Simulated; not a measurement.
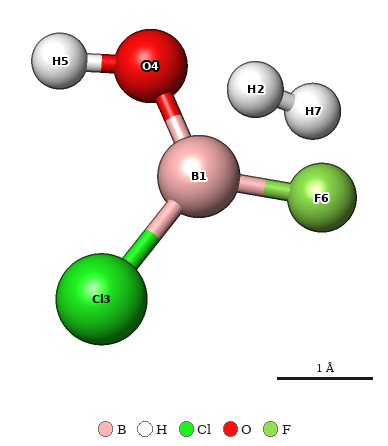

*The input geometry (ball-and-stick view, seen at a tilt; atoms are numbered from 1 in the order of the input).*

Bond lengths as drawn: B–Cl 1.77 Å, B–F 1.32 Å, B–O 1.34 Å, H–H 0.72 Å and H–O 0.96 Å.

Run report: BH3ClOF, geometry relaxation

BH3ClOF, computed with RKS PBE0/def2-SVP.

It belongs to a series of runs on one base structure; here: end point B relaxed. Figures and captions count atoms from 1; the log counts them from 0 in places.

Output:
```
The last accepted step is kept in [file] (removed where the run ends without a failure and the disk answers)
Engine: dft, aarch64-unknown-linux-gnu
Functional definition: PBE0
  parameter a = 0.25
  parameter kappa = 0.804
  parameter beta = 0.06672455060314922
  exchange = (1 - a)*pbe_x(kappa = kappa, mu = beta*pi^2/3) + a*exact_x
  correlation = pbe_c(beta = beta)
776 factors; integrals over basis functions are off by at most 4.5e-4 eV
mean field evaluation 1: about -17993.5970 eV, gradient 4.6e1 eV
mean field evaluation 2: about -17989.2879 eV, gradient 6.8e1 eV
mean field evaluation 4: about -17997.1043 eV, gradient 2.2e0 eV
mean field evaluation 8: about -17997.1617 eV, gradient 1.1e-1 eV
mean field -17997.16169268 eV, -661.3834932918 hartree, gradient 2.8e-5 eV, S^2 0.000000; 0 other end points of the search recorded, 0 dependent functions left out
the calculation of the forces begins
reference -17997.16171265 eV, -661.3834940257 hartree; 21, 21 occupied and 54, 54 virtual orbitals, 776 factors
relax step   1: F+E_penalty+E_count = -17997.16169268 eV  Δ(F+E_penalty+E_count) = +0.000e0 eV  max|allowed force component| = 1.745e0 eV/Å  Δτ_max = 0.0000 Å  (25 SCF iters, accepted)
these checks for a lower state are left out or cut short: starts, cluster_reference, orbital_swaps, neighbouring_geometries, increment
776 factors; integrals over basis functions are off by at most 4.6e-4 eV
mean field evaluation 16: about -17997.1261 eV, gradient 5.6e0 eV
mean field -17997.27787556 eV, -661.3877629338 hartree, gradient 1.2e-5 eV, S^2 0.000000; 0 other end points of the search recorded, 0 dependent functions left out
[... from here on the field's lines of each further geometry are left out, up to the last ...]
relax step   2: F+E_penalty+E_count = -17997.27787556 eV  Δ(F+E_penalty+E_count) = -1.162e-1 eV  max|allowed force component| = 1.399e-1 eV/Å  Δτ_max = 0.1987 Å  (29 SCF iters, accepted)
relax step   3: F+E_penalty+E_count = -17997.30446417 eV  Δ(F+E_penalty+E_count) = -2.659e-2 eV  max|allowed force component| = 1.136e-1 eV/Å  Δτ_max = 0.1921 Å  (29 SCF iters, accepted)
relax step   4: F+E_penalty+E_count = -17997.29234055 eV  Δ(F+E_penalty+E_count) = +1.212e-2 eV  max|allowed force component| = 6.034e-1 eV/Å  Δτ_max = 0.1751 Å  (29 SCF iters, rejected (line search))
relax step   5: F+E_penalty+E_count = -17997.30924984 eV  Δ(F+E_penalty+E_count) = -4.786e-3 eV  max|allowed force component| = 6.581e-2 eV/Å  Δτ_max = 0.0839 Å  (30 SCF iters, accepted)
relax step   6: F+E_penalty+E_count = -17997.31076629 eV  Δ(F+E_penalty+E_count) = -1.516e-3 eV  max|allowed force component| = 1.870e-2 eV/Å  Δτ_max = 0.0728 Å  (30 SCF iters, accepted)
relax step   7: F+E_penalty+E_count = -17997.31103371 eV  Δ(F+E_penalty+E_count) = -2.674e-4 eV  max|allowed force component| = 1.527e-2 eV/Å  Δτ_max = 0.0348 Å  (23 SCF iters, accepted)
relax step   8: F+E_penalty+E_count = -17997.31128335 eV  Δ(F+E_penalty+E_count) = -2.496e-4 eV  max|allowed force component| = 1.257e-2 eV/Å  Δτ_max = 0.0317 Å  (30 SCF iters, accepted)
relax step   9: F+E_penalty+E_count = -17997.31161399 eV  Δ(F+E_penalty+E_count) = -3.306e-4 eV  max|allowed force component| = 1.582e-1 eV/Å  Δτ_max = 0.0976 Å  (29 SCF iters, accepted)
relax step  10: F+E_penalty+E_count = -17997.31215838 eV  Δ(F+E_penalty+E_count) = -5.444e-4 eV  max|allowed force component| = 1.020e-1 eV/Å  Δτ_max = 0.0243 Å  (30 SCF iters, accepted)
relax step  11: F+E_penalty+E_count = -17997.31257460 eV  Δ(F+E_penalty+E_count) = -4.162e-4 eV  max|allowed force component| = 4.917e-2 eV/Å  Δτ_max = 0.0273 Å  (30 SCF iters, accepted)
relax step  12: F+E_penalty+E_count = -17997.31223532 eV  Δ(F+E_penalty+E_count) = +3.393e-4 eV  max|allowed force component| = 1.630e-1 eV/Å  Δτ_max = 0.0619 Å  (29 SCF iters, rejected (line search))
the calculation of the forces begins
reference -17997.31286370 eV, -661.3890487241 hartree; 21, 21 occupied and 54, 54 virtual orbitals, 776 factors
relax step  13: F+E_penalty+E_count = -17997.31284253 eV  Δ(F+E_penalty+E_count) = -2.679e-4 eV  max|allowed force component| = 2.077e-2 eV/Å  Δτ_max = 0.0302 Å  (30 SCF iters, accepted)
```

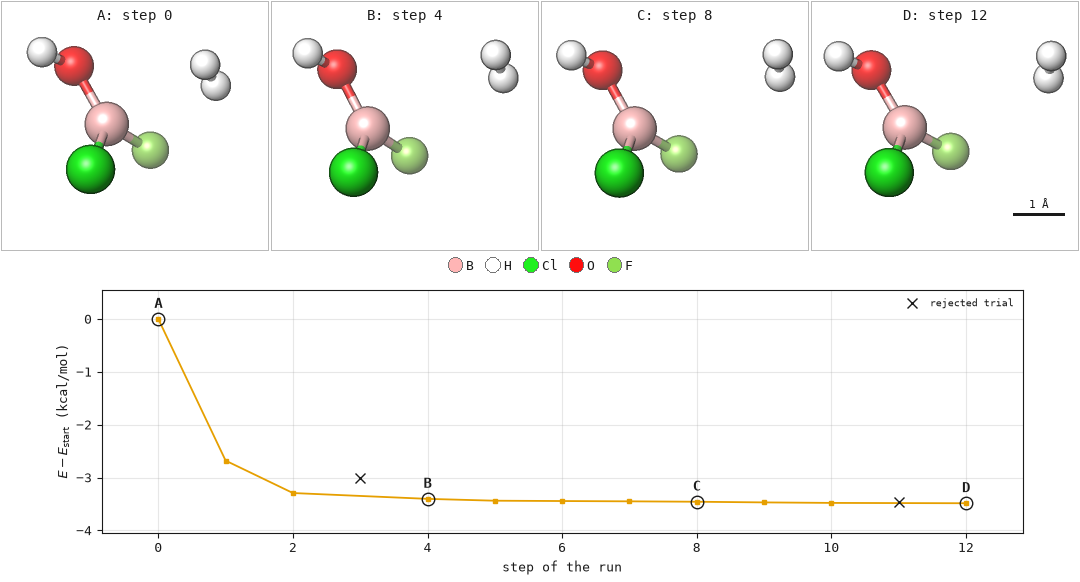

*Frames of the relaxation (ball-and-stick view, seen at a tilt) above the curves, on which the letters mark them (the first geometry is step 0 here and step 1 in the log).*

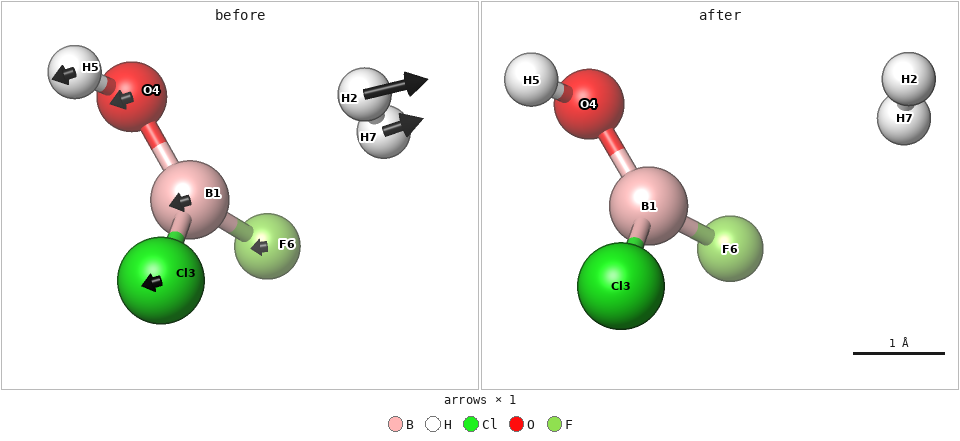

*Before (left) and after (right) the relaxation, at one scale (ball-and-stick view, seen at a tilt). The black arrows give the displacements, at true length.*

The largest move after the best rigid fit is that of H2, 0.74 Å. By element the largest moves are H 0.74 Å, O 0.27 Å, B 0.25 Å, Cl 0.23 Å, F 0.19 Å. Among the contacts that change: H2–H7 0.718 → 0.761 Å. Over 12 geometry steps the energy falls by 3.49 kcal/mol. Largest force component: 1.7 eV/Å at the start, 0.021 eV/Å at the end. The line search rejected the trial steps at points 3, 11 (counted from 0) and went back. (Atoms are counted from 1 in the order of the input.)

```
776 factors; integrals over basis functions are off by at most 4.0e-4 eV
mean field -17997.31284253 eV, -661.3890479460 hartree, gradient 1.3e-5 eV, S^2 0.000000; 1 other end points of the search recorded, 0 dependent functions left out
the calculation of the forces begins
reference -17997.31286370 eV, -661.3890487241 hartree; 21, 21 occupied and 54, 54 virtual orbitals, 776 factors
Total energy: -17997.31286370 eV, -661.3890487241 hartree
Atom 0 at    -0.073598     0.492981    -0.601699 Å, force    -0.004643    -0.005184    -0.002828 eV/Å
Atom 1 at     0.265126    -0.062059     2.682669 Å, force     0.000105     0.020774    -0.006127 eV/Å
Atom 2 at     1.340713    -0.446890    -1.092692 Å, force    -0.005765     0.005898     0.002830 eV/Å
Atom 3 at    -1.323927     0.032990    -0.740512 Å, force     0.011942     0.010386     0.001630 eV/Å
Atom 4 at    -1.367819    -0.848324    -1.124323 Å, force     0.001386     0.000408    -0.000193 eV/Å
Atom 5 at     0.113652     1.691090    -0.086365 Å, force    -0.004156    -0.012321    -0.002989 eV/Å
Atom 6 at     0.245253     0.636813     2.381820 Å, force     0.001131    -0.019961     0.007677 eV/Å
Dipole moment:    -0.154757    -0.364321    -0.148394 e Å
```

Trajectory as extended XYZ (Å, eV, eV/Å), 13 frames, from step=1 to step=13:
```
7
Properties=species:S:1:pos:R:3:forces:R:3 step=1 energy=-17997.16169
B    -0.0348    0.4982   -0.3609    0.0117  -0.0191  -0.1871
H     0.1110   -0.0772    1.9616   -0.1860  -1.7451   0.3313
Cl    1.3774   -0.4423   -0.8638   -0.0107  -0.0076  -0.0148
O    -1.2834    0.0234   -0.4694    0.0320   0.0443  -0.0168
H    -1.3226   -0.8655   -0.8362    0.0002   0.0034   0.0123
F     0.1570    1.7268    0.0800   -0.0528   0.1754  -0.2402
H     0.1949    0.6333    1.9076    0.2055   1.5487   0.1153
7
Properties=species:S:1:pos:R:3:forces:R:3 step=2 energy=-17997.27788
B    -0.0396    0.5314   -0.4485    0.0215   0.0346  -0.0778
H     0.1220   -0.1499    2.1462    0.0040  -0.0397   0.0668
Cl    1.3757   -0.4365   -0.8912   -0.0370   0.0453  -0.0052
O    -1.2855    0.0416   -0.5173    0.0390  -0.0066  -0.0532
H    -1.3220   -0.8692   -0.8310    0.0142   0.0880   0.0457
F     0.1454    1.7838   -0.0692   -0.0504  -0.1399  -0.0733
H     0.2033    0.5955    2.0300    0.0087   0.0182   0.0970
7
Properties=species:S:1:pos:R:3:forces:R:3 step=3 energy=-17997.30446
B    -0.0480    0.5323   -0.5371    0.0456   0.0222   0.1072
H     0.1451   -0.1459    2.3368    0.0045  -0.0117   0.0268
Cl    1.3668   -0.4349   -0.9794   -0.0400   0.0447  -0.0243
O    -1.2934    0.0413   -0.5891    0.0219   0.0182  -0.0584
H    -1.3321   -0.8705   -0.8961    0.0024   0.0323   0.0127
F     0.1390    1.7742   -0.1301   -0.0355  -0.1136  -0.0871
H     0.2220    0.6000    2.2138    0.0011   0.0079   0.0232
7
Properties=species:S:1:pos:R:3:forces:R:3 step=4 energy=-17997.29234 accepted=F
B    -0.0506    0.5152   -0.5612   -0.0452   0.2713  -0.6034
H     0.1671   -0.1436    2.5106    0.0026  -0.0131   0.0040
Cl    1.3573   -0.4281   -1.0715   -0.0147  -0.0419   0.1814
O    -1.3018    0.0468   -0.6681    0.0590  -0.0687   0.2350
H    -1.3413   -0.8697   -0.9582   -0.0097  -0.0063  -0.0136
F     0.1311    1.7743   -0.2118    0.0084  -0.1598   0.2026
H     0.2376    0.6017    2.3790   -0.0005   0.0185  -0.0060
7
Properties=species:S:1:pos:R:3:forces:R:3 step=5 energy=-17997.30925
B    -0.0513    0.5288   -0.5634    0.0239   0.0370   0.0035
H     0.1585   -0.1444    2.4196    0.0052   0.0037   0.0129
Cl    1.3626   -0.4335   -1.0158   -0.0266   0.0188   0.0052
O    -1.2980    0.0431   -0.6250    0.0169   0.0042  -0.0042
H    -1.3372   -0.8700   -0.9266   -0.0039   0.0054  -0.0034
F     0.1344    1.7708   -0.1609   -0.0140  -0.0658  -0.0237
H     0.2304    0.6017    2.2910   -0.0015  -0.0033   0.0097
7
Properties=species:S:1:pos:R:3:forces:R:3 step=6 energy=-17997.31077
B    -0.0549    0.5267   -0.5901    0.0121   0.0187  -0.0042
H     0.1718   -0.1409    2.4912    0.0052   0.0108   0.0056
Cl    1.3584   -0.4333   -1.0457   -0.0134   0.0035   0.0054
O    -1.3021    0.0434   -0.6553    0.0061  -0.0012   0.0082
H    -1.3421   -0.8694   -0.9561   -0.0081  -0.0110  -0.0143
F     0.1305    1.7653   -0.1813    0.0007  -0.0121  -0.0013
H     0.2378    0.6049    2.3562   -0.0027  -0.0086   0.0005
7
Properties=species:S:1:pos:R:3:forces:R:3 step=7 energy=-17997.31103
B    -0.0570    0.5252   -0.6014    0.0063   0.0082   0.0021
H     0.1803   -0.1375    2.5248    0.0048   0.0093   0.0038
Cl    1.3560   -0.4340   -1.0580   -0.0057  -0.0019   0.0020
O    -1.3045    0.0431   -0.6697    0.0011  -0.0049   0.0072
H    -1.3450   -0.8689   -0.9733   -0.0081  -0.0105  -0.0153
F     0.1284    1.7613   -0.1867    0.0044   0.0063   0.0035
H     0.2412    0.6075    2.3833   -0.0028  -0.0065  -0.0034
7
Properties=species:S:1:pos:R:3:forces:R:3 step=8 energy=-17997.31128
B    -0.0591    0.5219   -0.6074    0.0010   0.0034   0.0071
H     0.1911   -0.1305    2.5538    0.0045   0.0125   0.0020
Cl    1.3534   -0.4354   -1.0686    0.0003  -0.0043  -0.0003
O    -1.3070    0.0418   -0.6820   -0.0008  -0.0089   0.0046
H    -1.3483   -0.8675   -0.9938   -0.0063  -0.0028  -0.0126
F     0.1270    1.7539   -0.1812    0.0041   0.0098   0.0035
H     0.2423    0.6125    2.3981   -0.0029  -0.0097  -0.0043
7
Properties=species:S:1:pos:R:3:forces:R:3 step=9 energy=-17997.31161
B    -0.0655    0.5086   -0.6161   -0.0196   0.0115   0.0147
H     0.2299   -0.1024    2.6388    0.0048   0.1582  -0.0444
Cl    1.3449   -0.4408   -1.0974    0.0121  -0.0030  -0.0011
O    -1.3152    0.0368   -0.7174    0.0084  -0.0387  -0.0100
H    -1.3595   -0.8615   -1.0626    0.0061   0.0576   0.0126
F     0.1234    1.7252   -0.1460   -0.0082  -0.0296  -0.0109
H     0.2415    0.6307    2.4196   -0.0035  -0.1560   0.0391
7
Properties=species:S:1:pos:R:3:forces:R:3 step=10 energy=-17997.31216
B    -0.0669    0.5043   -0.6070   -0.0326  -0.1005  -0.0443
H     0.2408   -0.0899    2.6453    0.0013   0.0891  -0.0283
Cl    1.3444   -0.4418   -1.0933    0.0105  -0.0083  -0.0009
O    -1.3170    0.0362   -0.7196    0.0036  -0.0198  -0.0025
H    -1.3614   -0.8565   -1.0771    0.0028   0.0248   0.0040
F     0.1215    1.7130   -0.1250    0.0142   0.1020   0.0452
H     0.2380    0.6313    2.3956    0.0002  -0.0873   0.0268
7
Properties=species:S:1:pos:R:3:forces:R:3 step=11 energy=-17997.31257
B    -0.0700    0.4991   -0.6046   -0.0095  -0.0492   0.0238
H     0.2530   -0.0753    2.6584    0.0005   0.0366  -0.0105
Cl    1.3427   -0.4449   -1.0919   -0.0022   0.0072  -0.0083
O    -1.3201    0.0338   -0.7272    0.0088   0.0102  -0.0124
H    -1.3645   -0.8523   -1.0999    0.0014   0.0054  -0.0004
F     0.1185    1.7009   -0.1007    0.0001   0.0257  -0.0036
H     0.2398    0.6353    2.3848    0.0010  -0.0360   0.0114
7
Properties=species:S:1:pos:R:3:forces:R:3 step=12 energy=-17997.31224 accepted=F
B    -0.0772    0.4823   -0.5939   -0.0006   0.1359  -0.0488
H     0.2802   -0.0452    2.7051   -0.0015   0.0355  -0.0129
Cl    1.3379   -0.4498   -1.0986   -0.0175   0.0091   0.0344
O    -1.3283    0.0308   -0.7561    0.0387   0.0103   0.0375
H    -1.3722   -0.8434   -1.1564    0.0056   0.0081   0.0065
F     0.1096    1.6778   -0.0639   -0.0273  -0.1630  -0.0326
H     0.2495    0.6441    2.3826    0.0026  -0.0359   0.0159
7
Properties=species:S:1:pos:R:3:forces:R:3 step=13 energy=-17997.31284
B    -0.0736    0.4930   -0.6017   -0.0046  -0.0052  -0.0028
H     0.2651   -0.0621    2.6827    0.0001   0.0208  -0.0061
Cl    1.3407   -0.4469   -1.0927   -0.0058   0.0059   0.0028
O    -1.3239    0.0330   -0.7405    0.0119   0.0104   0.0016
H    -1.3678   -0.8483   -1.1243    0.0014   0.0004  -0.0002
F     0.1137    1.6911   -0.0864   -0.0042  -0.0123  -0.0030
H     0.2453    0.6368    2.3818    0.0011  -0.0200   0.0077
```

This output came from the following input.

Input:
```yaml
crystal:
  periodic: [false, false, false]
  atoms:
    - { symbol: B, position_ang: [-0.034789, 0.498194, -0.360899] }
    - { symbol: H, position_ang: [0.111021, -0.077191, 1.961608] }
    - { symbol: Cl, position_ang: [1.377369, -0.442348, -0.863812] }
    - { symbol: O, position_ang: [-1.283449, 0.023356, -0.469439] }
    - { symbol: H, position_ang: [-1.322622, -0.865522, -0.836182] }
    - { symbol: F, position_ang: [0.157009, 1.726764, 0.079989] }
    - { symbol: H, position_ang: [0.194861, 0.633347, 1.907634] }
basis:
  gaussian: { orbitals: def2-SVP }
hamiltonian:
  xc: pbe0
relax:
  f_tol: 0.03
  max_steps: 50
```

Command:
```bash
dft run input.yaml --threads 2 --pin off --max-ram 3072MiB --backend cpu --events-out ev --progress --plain --runs-dir out
```

Results in brief:

- outcome: converged
- total energy: −17997.3129 eV
- mean-field energy: −17997.3129 eV
- largest force (length of the vector) at the end: 0.022 eV/Å
- hardware: 2 threads of Arm Neoverse V2, 24 GiB of memory available, shared host
- wall time: 14 s (CPU time 28 s)
- peak memory: 0.16 GiB
